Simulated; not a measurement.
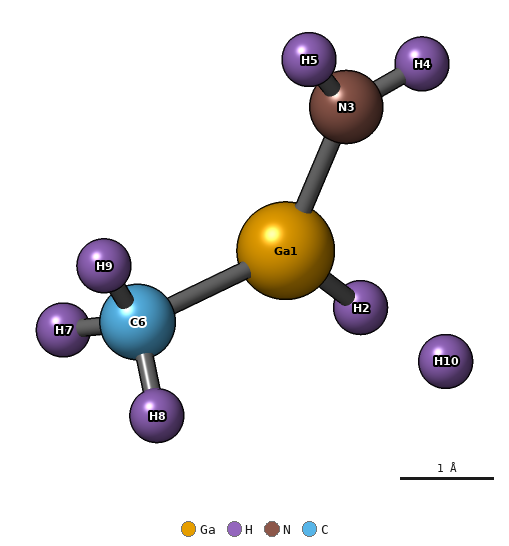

The input geometry (ball-and-stick view, seen at a tilt; atoms are numbered from 1 in the order of the input). Sticks mark near contacts.

**Run report: CH$_{7}$GaN, molecular dynamics (part 1 of 3)**

The run: molecular dynamics of CH$_{7}$GaN, multiplicity 2. Method and program: UKS PBE0-D4/def2-SVP.

It belongs to a series of runs on one base structure; here: dynamics from the highest image of the converged band. Figures and captions count atoms from 1; the log counts them from 0 in places.

**Input**
```yaml
crystal:
  periodic: [false, false, false]
  atoms:
    - { symbol: Ga, position_ang: [-0.041556, -0.030804, -0.026218] }
    - { symbol: H, position_ang: [0.054087, -0.173665, 1.552771] }
    - { symbol: "N", position_ang: [1.550593, -0.001297, -0.896097] }
    - { symbol: H, position_ang: [2.451036, -0.069591, -0.437539] }
    - { symbol: H, position_ang: [1.656112, 0.085819, -1.899941] }
    - { symbol: C, position_ang: [-1.69887, 0.111449, -1.068862] }
    - { symbol: H, position_ang: [-2.323566, -0.782948, -0.918105] }
    - { symbol: H, position_ang: [-2.288907, 0.980001, -0.736649] }
    - { symbol: H, position_ang: [-1.496505, 0.217795, -2.144878] }
    - { symbol: H, position_ang: [0.248374, -0.33676, 3.234818] }
magnetization:
  spin_polarized: true
  initial_magnetization: 1
basis:
  gaussian: { orbitals: def2-SVP }
hamiltonian:
  xc: pbe0
  dispersion: d4
md:
  timestep: 0.5
  n_steps: 200
  ensemble: nve
  temperature: 100.0
  initial_velocities: maxwell_boltzmann
  seed: 3665
```

Run on 4 threads of Intel Xeon (Granite Rapids), 32 GiB of memory available, shared host.

Command:
```bash
dft run input.yaml --threads 4 --pin off --max-ram 5120MiB --backend cpu --events-out ev --progress --plain --runs-dir out
```

**The program's output**
```
Engine: dft, x86_64-unknown-linux-gnu
Functional definition: PBE0
  parameter a = 0.25
  parameter kappa = 0.804
  parameter beta = 0.06672455060314922
  exchange = (1 - a)*pbe_x(kappa = kappa, mu = beta*pi^2/3) + a*exact_x
  correlation = pbe_c(beta = beta)
1045 factors; integrals over basis functions are off by at most 5.5e-4 eV
mean field evaluation 1: about -54988.0665 eV, gradient 4.9e1 eV
mean field evaluation 2: about -54968.8677 eV, gradient 7.5e1 eV
mean field evaluation 4: about -54998.1277 eV, gradient 4.8e0 eV
mean field evaluation 8: about -54998.2548 eV, gradient 1.2e-1 eV
mean field evaluation 16: about -54998.2549 eV, gradient 3.5e-5 eV
mean field -54998.25491723 eV, -2021.1485890520 hartree, gradient 3.5e-5 eV, S^2 0.752372; 0 other end points of the search recorded, 0 dependent functions left out
the calculation of the forces begins
reference -54998.25495019 eV, -2021.1485902633 hartree; 26, 25 occupied and 69, 70 virtual orbitals, 1045 factors
md step     0: t =     0.00 fs  T =   100.0 K  F+E_penalty+E_count = -54998.38566972 eV  E_kin = 0.103408 eV  conserved = -54998.28226172 eV  (29 SCF iters)
these checks for a lower state are left out or cut short: starts, cluster_reference, orbital_swaps, neighbouring_geometries, increment
1045 factors; integrals over basis functions are off by at most 5.6e-4 eV
mean field -54998.25253587 eV, -2021.1485015388 hartree, gradient 1.9e-5 eV, S^2 0.752399; 0 other end points of the search recorded, 0 dependent functions left out
the calculation of the forces begins
reference -54998.25256891 eV, -2021.1485027529 hartree; 26, 25 occupied and 69, 70 virtual orbitals, 1045 factors
md step     1: t =     0.50 fs  T =    97.6 K  F+E_penalty+E_count = -54998.38310428 eV  E_kin = 0.100895 eV  conserved = -54998.28220930 eV  (27 SCF iters)
[... from here on the SCF iterations and repeated set-up lines of each step are left out, up to the last step ...]
md step     2: t =     1.00 fs  T =    91.2 K  F+E_penalty+E_count = -54998.37638964 eV  E_kin = 0.094298 eV  conserved = -54998.28209163 eV  (27 SCF iters)
md step     3: t =     1.50 fs  T =    82.6 K  F+E_penalty+E_count = -54998.36734576 eV  E_kin = 0.085392 eV  conserved = -54998.28195375 eV  (27 SCF iters)
md step     4: t =     2.00 fs  T =    73.8 K  F+E_penalty+E_count = -54998.35812898 eV  E_kin = 0.076288 eV  conserved = -54998.28184063 eV  (26 SCF iters)
md step     5: t =     2.50 fs  T =    66.5 K  F+E_penalty+E_count = -54998.35052107 eV  E_kin = 0.068737 eV  conserved = -54998.28178359 eV  (25 SCF iters)
md step     6: t =     3.00 fs  T =    61.5 K  F+E_penalty+E_count = -54998.34542698 eV  E_kin = 0.063632 eV  conserved = -54998.28179500 eV  (26 SCF iters)
md step     7: t =     3.50 fs  T =    58.8 K  F+E_penalty+E_count = -54998.34269259 eV  E_kin = 0.060831 eV  conserved = -54998.28186111 eV  (27 SCF iters)
md step     8: t =     4.00 fs  T =    57.4 K  F+E_penalty+E_count = -54998.34129592 eV  E_kin = 0.059344 eV  conserved = -54998.28195201 eV  (28 SCF iters)
md step     9: t =     4.50 fs  T =    55.9 K  F+E_penalty+E_count = -54998.33983750 eV  E_kin = 0.057812 eV  conserved = -54998.28202579 eV  (28 SCF iters)
md step    10: t =     5.00 fs  T =    53.3 K  F+E_penalty+E_count = -54998.33719945 eV  E_kin = 0.055155 eV  conserved = -54998.28204494 eV  (28 SCF iters)
md step    11: t =     5.50 fs  T =    49.4 K  F+E_penalty+E_count = -54998.33312083 eV  E_kin = 0.051126 eV  conserved = -54998.28199491 eV  (28 SCF iters)
md step    12: t =     6.00 fs  T =    45.0 K  F+E_penalty+E_count = -54998.32840890 eV  E_kin = 0.046513 eV  conserved = -54998.28189559 eV  (28 SCF iters)
md step    13: t =     6.50 fs  T =    41.4 K  F+E_penalty+E_count = -54998.32461727 eV  E_kin = 0.042823 eV  conserved = -54998.28179450 eV  (28 SCF iters)
md step    14: t =     7.00 fs  T =    40.2 K  F+E_penalty+E_count = -54998.32330048 eV  E_kin = 0.041555 eV  conserved = -54998.28174567 eV  (28 SCF iters)
md step    15: t =     7.50 fs  T =    42.0 K  F+E_penalty+E_count = -54998.32521718 eV  E_kin = 0.043444 eV  conserved = -54998.28177293 eV  (28 SCF iters)
md step    16: t =     8.00 fs  T =    46.5 K  F+E_penalty+E_count = -54998.32995181 eV  E_kin = 0.048090 eV  conserved = -54998.28186179 eV  (28 SCF iters)
md step    17: t =     8.50 fs  T =    52.4 K  F+E_penalty+E_count = -54998.33612817 eV  E_kin = 0.054157 eV  conserved = -54998.28197112 eV  (27 SCF iters)
md step    18: t =     9.00 fs  T =    58.0 K  F+E_penalty+E_count = -54998.34203599 eV  E_kin = 0.059977 eV  conserved = -54998.28205868 eV  (29 SCF iters)
md step    19: t =     9.50 fs  T =    62.1 K  F+E_penalty+E_count = -54998.34628883 eV  E_kin = 0.064189 eV  conserved = -54998.28209981 eV  (29 SCF iters)
md step    20: t =    10.00 fs  T =    63.9 K  F+E_penalty+E_count = -54998.34821876 eV  E_kin = 0.066127 eV  conserved = -54998.28209224 eV  (30 SCF iters)
md step    21: t =    10.50 fs  T =    63.7 K  F+E_penalty+E_count = -54998.34792523 eV  E_kin = 0.065875 eV  conserved = -54998.28205019 eV  (29 SCF iters)
md step    22: t =    11.00 fs  T =    62.0 K  F+E_penalty+E_count = -54998.34605971 eV  E_kin = 0.064065 eV  conserved = -54998.28199500 eV  (28 SCF iters)
md step    23: t =    11.50 fs  T =    59.5 K  F+E_penalty+E_count = -54998.34348499 eV  E_kin = 0.061537 eV  conserved = -54998.28194836 eV  (28 SCF iters)
md step    24: t =    12.00 fs  T =    57.1 K  F+E_penalty+E_count = -54998.34093305 eV  E_kin = 0.059008 eV  conserved = -54998.28192548 eV  (27 SCF iters)
md step    25: t =    12.50 fs  T =    55.0 K  F+E_penalty+E_count = -54998.33876606 eV  E_kin = 0.056836 eV  conserved = -54998.28193040 eV  (28 SCF iters)
md step    26: t =    13.00 fs  T =    53.2 K  F+E_penalty+E_count = -54998.33691630 eV  E_kin = 0.054962 eV  conserved = -54998.28195406 eV  (28 SCF iters)
md step    27: t =    13.50 fs  T =    51.3 K  F+E_penalty+E_count = -54998.33503657 eV  E_kin = 0.053061 eV  conserved = -54998.28197603 eV  (27 SCF iters)
md step    28: t =    14.00 fs  T =    49.2 K  F+E_penalty+E_count = -54998.33281758 eV  E_kin = 0.050843 eV  conserved = -54998.28197424 eV  (27 SCF iters)
md step    29: t =    14.50 fs  T =    46.8 K  F+E_penalty+E_count = -54998.33032264 eV  E_kin = 0.048384 eV  conserved = -54998.28193878 eV  (27 SCF iters)
md step    30: t =    15.00 fs  T =    44.7 K  F+E_penalty+E_count = -54998.32812612 eV  E_kin = 0.046243 eV  conserved = -54998.28188280 eV  (27 SCF iters)
md step    31: t =    15.50 fs  T =    43.8 K  F+E_penalty+E_count = -54998.32709859 eV  E_kin = 0.045259 eV  conserved = -54998.28183962 eV  (27 SCF iters)
md step    32: t =    16.00 fs  T =    44.5 K  F+E_penalty+E_count = -54998.32789712 eV  E_kin = 0.046055 eV  conserved = -54998.28184212 eV  (27 SCF iters)
md step    33: t =    16.50 fs  T =    47.0 K  F+E_penalty+E_count = -54998.33047556 eV  E_kin = 0.048579 eV  conserved = -54998.28189684 eV  (26 SCF iters)
md step    34: t =    17.00 fs  T =    50.3 K  F+E_penalty+E_count = -54998.33399067 eV  E_kin = 0.052015 eV  conserved = -54998.28197586 eV  (26 SCF iters)
md step    35: t =    17.50 fs  T =    53.4 K  F+E_penalty+E_count = -54998.33722321 eV  E_kin = 0.055188 eV  conserved = -54998.28203477 eV  (26 SCF iters)
md step    36: t =    18.00 fs  T =    55.3 K  F+E_penalty+E_count = -54998.33925121 eV  E_kin = 0.057210 eV  conserved = -54998.28204088 eV  (26 SCF iters)
md step    37: t =    18.50 fs  T =    56.0 K  F+E_penalty+E_count = -54998.33994356 eV  E_kin = 0.057949 eV  conserved = -54998.28199411 eV  (26 SCF iters)
md step    38: t =    19.00 fs  T =    56.2 K  F+E_penalty+E_count = -54998.33998784 eV  E_kin = 0.058067 eV  conserved = -54998.28192038 eV  (26 SCF iters)
md step    39: t =    19.50 fs  T =    56.7 K  F+E_penalty+E_count = -54998.34050183 eV  E_kin = 0.058646 eV  conserved = -54998.28185585 eV  (26 SCF iters)
md step    40: t =    20.00 fs  T =    58.7 K  F+E_penalty+E_count = -54998.34247819 eV  E_kin = 0.060649 eV  conserved = -54998.28182884 eV  (27 SCF iters)
md step    41: t =    20.50 fs  T =    62.4 K  F+E_penalty+E_count = -54998.34633714 eV  E_kin = 0.064487 eV  conserved = -54998.28185042 eV  (27 SCF iters)
md step    42: t =    21.00 fs  T =    67.5 K  F+E_penalty+E_count = -54998.35174282 eV  E_kin = 0.069829 eV  conserved = -54998.28191361 eV  (27 SCF iters)
md step    43: t =    21.50 fs  T =    73.2 K  F+E_penalty+E_count = -54998.35770482 eV  E_kin = 0.075707 eV  conserved = -54998.28199803 eV  (30 SCF iters)
md step    44: t =    22.00 fs  T =    78.2 K  F+E_penalty+E_count = -54998.36290104 eV  E_kin = 0.080825 eV  conserved = -54998.28207600 eV  (28 SCF iters)
md step    45: t =    22.50 fs  T =    81.2 K  F+E_penalty+E_count = -54998.36612355 eV  E_kin = 0.084006 eV  conserved = -54998.28211799 eV  (29 SCF iters)
md step    46: t =    23.00 fs  T =    81.8 K  F+E_penalty+E_count = -54998.36673739 eV  E_kin = 0.084634 eV  conserved = -54998.28210374 eV  (29 SCF iters)
md step    47: t =    23.50 fs  T =    80.2 K  F+E_penalty+E_count = -54998.36499797 eV  E_kin = 0.082967 eV  conserved = -54998.28203093 eV  (29 SCF iters)
md step    48: t =    24.00 fs  T =    77.5 K  F+E_penalty+E_count = -54998.36206957 eV  E_kin = 0.080146 eV  conserved = -54998.28192377 eV  (27 SCF iters)
md step    49: t =    24.50 fs  T =    75.2 K  F+E_penalty+E_count = -54998.35963520 eV  E_kin = 0.077807 eV  conserved = -54998.28182821 eV  (27 SCF iters)
md step    50: t =    25.00 fs  T =    74.8 K  F+E_penalty+E_count = -54998.35918076 eV  E_kin = 0.077389 eV  conserved = -54998.28179189 eV  (28 SCF iters)
md step    51: t =    25.50 fs  T =    76.8 K  F+E_penalty+E_count = -54998.36126754 eV  E_kin = 0.079431 eV  conserved = -54998.28183665 eV  (28 SCF iters)
md step    52: t =    26.00 fs  T =    80.5 K  F+E_penalty+E_count = -54998.36520099 eV  E_kin = 0.083257 eV  conserved = -54998.28194416 eV  (28 SCF iters)
md step    53: t =    26.50 fs  T =    84.4 K  F+E_penalty+E_count = -54998.36931259 eV  E_kin = 0.087247 eV  conserved = -54998.28206548 eV  (28 SCF iters)
md step    54: t =    27.00 fs  T =    86.6 K  F+E_penalty+E_count = -54998.37171150 eV  E_kin = 0.089564 eV  conserved = -54998.28214734 eV  (28 SCF iters)
md step    55: t =    27.50 fs  T =    86.0 K  F+E_penalty+E_count = -54998.37110824 eV  E_kin = 0.088951 eV  conserved = -54998.28215735 eV  (28 SCF iters)
md step    56: t =    28.00 fs  T =    82.4 K  F+E_penalty+E_count = -54998.36732762 eV  E_kin = 0.085234 eV  conserved = -54998.28209383 eV  (28 SCF iters)
md step    57: t =    28.50 fs  T =    76.7 K  F+E_penalty+E_count = -54998.36134547 eV  E_kin = 0.079363 eV  conserved = -54998.28198215 eV  (28 SCF iters)
md step    58: t =    29.00 fs  T =    70.6 K  F+E_penalty+E_count = -54998.35490180 eV  E_kin = 0.073040 eV  conserved = -54998.28186200 eV  (28 SCF iters)
md step    59: t =    29.50 fs  T =    65.9 K  F+E_penalty+E_count = -54998.34987589 eV  E_kin = 0.068102 eV  conserved = -54998.28177437 eV  (27 SCF iters)
md step    60: t =    30.00 fs  T =    63.7 K  F+E_penalty+E_count = -54998.34764027 eV  E_kin = 0.065892 eV  conserved = -54998.28174864 eV  (27 SCF iters)
md step    61: t =    30.50 fs  T =    64.6 K  F+E_penalty+E_count = -54998.34859960 eV  E_kin = 0.066807 eV  conserved = -54998.28179287 eV  (26 SCF iters)
md step    62: t =    31.00 fs  T =    67.9 K  F+E_penalty+E_count = -54998.35206703 eV  E_kin = 0.070177 eV  conserved = -54998.28189009 eV  (26 SCF iters)
md step    63: t =    31.50 fs  T =    72.1 K  F+E_penalty+E_count = -54998.35653533 eV  E_kin = 0.074533 eV  conserved = -54998.28200257 eV  (27 SCF iters)
md step    64: t =    32.00 fs  T =    75.6 K  F+E_penalty+E_count = -54998.36026838 eV  E_kin = 0.078183 eV  conserved = -54998.28208532 eV  (27 SCF iters)
md step    65: t =    32.50 fs  T =    77.3 K  F+E_penalty+E_count = -54998.36199708 eV  E_kin = 0.079892 eV  conserved = -54998.28210555 eV  (31 SCF iters)
md step    66: t =    33.00 fs  T =    76.7 K  F+E_penalty+E_count = -54998.36141900 eV  E_kin = 0.079360 eV  conserved = -54998.28205947 eV  (27 SCF iters)
md step    67: t =    33.50 fs  T =    74.7 K  F+E_penalty+E_count = -54998.35924632 eV  E_kin = 0.077270 eV  conserved = -54998.28197650 eV  (27 SCF iters)
md step    68: t =    34.00 fs  T =    72.4 K  F+E_penalty+E_count = -54998.35675359 eV  E_kin = 0.074850 eV  conserved = -54998.28190310 eV  (27 SCF iters)
md step    69: t =    34.50 fs  T =    70.8 K  F+E_penalty+E_count = -54998.35507017 eV  E_kin = 0.073195 eV  conserved = -54998.28187528 eV  (26 SCF iters)
md step    70: t =    35.00 fs  T =    70.3 K  F+E_penalty+E_count = -54998.35463006 eV  E_kin = 0.072731 eV  conserved = -54998.28189880 eV  (26 SCF iters)
md step    71: t =    35.50 fs  T =    70.7 K  F+E_penalty+E_count = -54998.35507746 eV  E_kin = 0.073127 eV  conserved = -54998.28195039 eV  (26 SCF iters)
md step    72: t =    36.00 fs  T =    71.2 K  F+E_penalty+E_count = -54998.35560766 eV  E_kin = 0.073610 eV  conserved = -54998.28199803 eV  (26 SCF iters)
md step    73: t =    36.50 fs  T =    71.0 K  F+E_penalty+E_count = -54998.35545764 eV  E_kin = 0.073438 eV  conserved = -54998.28201989 eV  (26 SCF iters)
md step    74: t =    37.00 fs  T =    69.9 K  F+E_penalty+E_count = -54998.35425598 eV  E_kin = 0.072245 eV  conserved = -54998.28201090 eV  (26 SCF iters)
md step    75: t =    37.50 fs  T =    67.8 K  F+E_penalty+E_count = -54998.35211734 eV  E_kin = 0.070139 eV  conserved = -54998.28197854 eV  (26 SCF iters)
md step    76: t =    38.00 fs  T =    65.4 K  F+E_penalty+E_count = -54998.34953605 eV  E_kin = 0.067601 eV  conserved = -54998.28193522 eV  (27 SCF iters)
md step    77: t =    38.50 fs  T =    63.1 K  F+E_penalty+E_count = -54998.34719077 eV  E_kin = 0.065297 eV  conserved = -54998.28189346 eV  (27 SCF iters)
md step    78: t =    39.00 fs  T =    61.8 K  F+E_penalty+E_count = -54998.34574056 eV  E_kin = 0.063877 eV  conserved = -54998.28186391 eV  (26 SCF iters)
md step    79: t =    39.50 fs  T =    61.7 K  F+E_penalty+E_count = -54998.34565109 eV  E_kin = 0.063797 eV  conserved = -54998.28185404 eV  (27 SCF iters)
md step    80: t =    40.00 fs  T =    63.1 K  F+E_penalty+E_count = -54998.34707769 eV  E_kin = 0.065212 eV  conserved = -54998.28186569 eV  (27 SCF iters)
md step    81: t =    40.50 fs  T =    65.7 K  F+E_penalty+E_count = -54998.34984082 eV  E_kin = 0.067948 eV  conserved = -54998.28189323 eV  (27 SCF iters)
md step    82: t =    41.00 fs  T =    69.2 K  F+E_penalty+E_count = -54998.35351926 eV  E_kin = 0.071595 eV  conserved = -54998.28192456 eV  (27 SCF iters)
md step    83: t =    41.50 fs  T =    73.2 K  F+E_penalty+E_count = -54998.35763702 eV  E_kin = 0.075690 eV  conserved = -54998.28194743 eV  (27 SCF iters)
md step    84: t =    42.00 fs  T =    77.3 K  F+E_penalty+E_count = -54998.36184539 eV  E_kin = 0.079887 eV  conserved = -54998.28195808 eV  (28 SCF iters)
md step    85: t =    42.50 fs  T =    81.2 K  F+E_penalty+E_count = -54998.36597312 eV  E_kin = 0.084008 eV  conserved = -54998.28196520 eV  (27 SCF iters)
md step    86: t =    43.00 fs  T =    85.0 K  F+E_penalty+E_count = -54998.36989419 eV  E_kin = 0.087911 eV  conserved = -54998.28198301 eV  (27 SCF iters)
md step    87: t =    43.50 fs  T =    88.3 K  F+E_penalty+E_count = -54998.37331811 eV  E_kin = 0.091300 eV  conserved = -54998.28201774 eV  (27 SCF iters)
md step    88: t =    44.00 fs  T =    90.6 K  F+E_penalty+E_count = -54998.37570320 eV  E_kin = 0.093644 eV  conserved = -54998.28205910 eV  (27 SCF iters)
```
